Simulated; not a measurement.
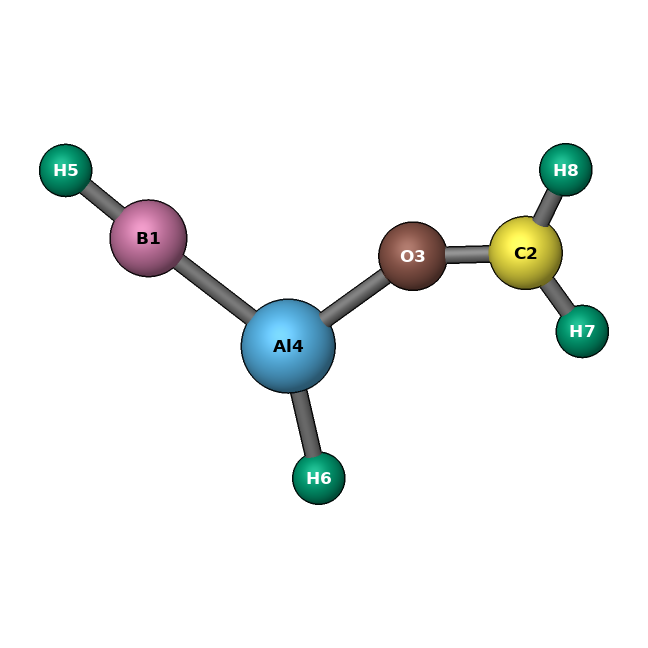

The questions are on Mulliken charges. The computed structure is the end point of a PBE-D4/def2-SVP optimisation. No frequency run is at hand to confirm it as a minimum. Level of theory: RKS PBE-D4/def2-SVP.

Which atom carries the highest charge (most positive or least negative)?

Al4 (0.34 e).

And the lowest?

O3 (−0.29 e).

Give the Mulliken charges atom by atom.

| atom | value (e) |
| --- | --- |
| B1 | −0.15 |
| C2 | 0.08 |
| O3 | −0.29 |
| Al4 | 0.34 |
| H5 | 0.03 |
| H6 | −0.13 |
| H7 | 0.06 |
| H8 | 0.06 |

Mulliken values depend strongly on the basis set and can even reverse the polarity of a bond.

Time and hardware: the run behind this (8 atoms in its input) took 43 s of wall time on 2 threads of Arm Neoverse V2. The host was shared, and the program was a development build.
